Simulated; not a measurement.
# Gap against strain: armchair WS2 nanoribbon (N = 5, bare edges)

Set-up. Plane waves with PAW datasets, PBE, Fermi-Dirac smearing of 0.05 eV, no spin-orbit coupling. The period is scaled from its relaxed value of 5.461 Å and the atoms relax, within the symmetry of the start, at each strain ε (in %); gaps, in eV, are read on a band path.

| period (Å) | energy (eV a cell) | place of the conduction minimum (Γ = 0, Z = 1) | ε | gap |
| --- | --- | --- | --- | --- |
| 5.242 | +0.199 | 0.00 | −4 | 0.427 |
| 5.352 | +0.048 | 0.00 | −2 | 0.47 |
| 5.461 | 0.000 | 0.00 | 0 | 0.4483 |
| 5.679 | +0.181 | 0.00 | 4 | 0.293 |
| 5.788 | +0.380 | 0.00 | 6 | 0.205 |

One run is withheld: period (Å) = 5.570, with ε = 2. Fit a straight line gap = a + b × ε to the 5 rows shown and predict it.

**Fit.** The means are 0.8 for ε and 0.3687 for gap. The sum of products of deviations is −1.721 and the sum of squares in ε is 68.8, so b = −1.721 / 68.8 = −0.02501 and a = 0.3687 − (−0.02501) × 0.8 = 0.3887. The residuals' standard deviation, with 3 degrees of freedom, is σ = 0.056.

**Prediction.** gap = 0.3887 + (−0.02501) × 2 = 0.3387. The run gave 0.388, so the prediction less the run is −0.049. The standard error of a prediction there, σ√(1 + 1/5 + (2 − 0.8)²/68.8), is 0.062, and the miss is 0.79 times that, for a point between the fitted rows. With so few rows σ is itself uncertain.

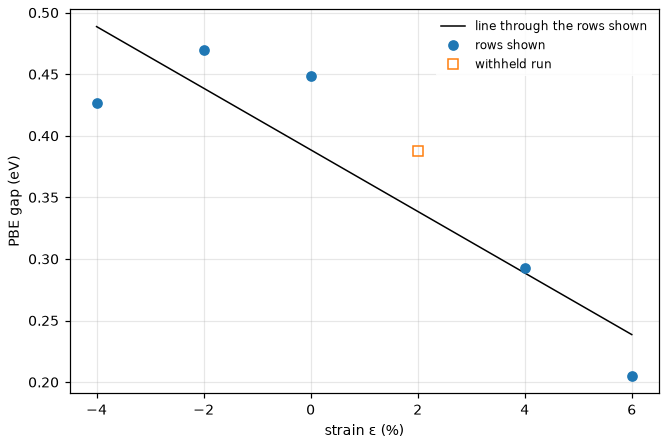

The fitted line, the rows shown and the withheld run.

The gap does not move one way: it turns somewhere between ε = -4 and 0 %, and the true extreme can lie between the rows, beyond the values shown.

**Limits.** Kohn-Sham gaps of a wire among periodic images, which in a check on one flat ribbon (7 Å apart) lowered the gap by 0.2 eV and flattened the slope; the slope b × 100 is a mean deformation potential of the gap, in eV per unit strain. Between neighbouring runs it lies between −4.7 and 2.1 eV, so a bend, a kink or scatter between runs makes one line a rough account. The unstrained row comes from a denser mesh than the others, which shifts its energy a little. Series of this kind are told only where this holds: a gap at every strain (compound wires with polar facets were set aside first). 88 of 101 did.

Measured cost of this study's runs, whether or not they are used above (WS2, 15 atoms, cutoff 420 eV), all on 4 threads of Intel Xeon Platinum 8375C at 2.90GHz (Ice Lake), shared host:

| run | level | k-mesh | runs | wall time |
| --- | --- | --- | --- | --- |
| cell relaxation | PBE, spin-polarised | 1×1×15 | 1 | 2.8 min |
| SCF, bands and DOS | PBE | 1×1×15 | 1 | 57 s |
| relaxation of atoms and bands | PBE, spin-polarised | 1×1×12 | 2 | 3.2 to 3.5 min each |
| relaxation of atoms and bands | PBE, spin-polarised | 1×1×11 | 3 | 3.2 to 4 min each |
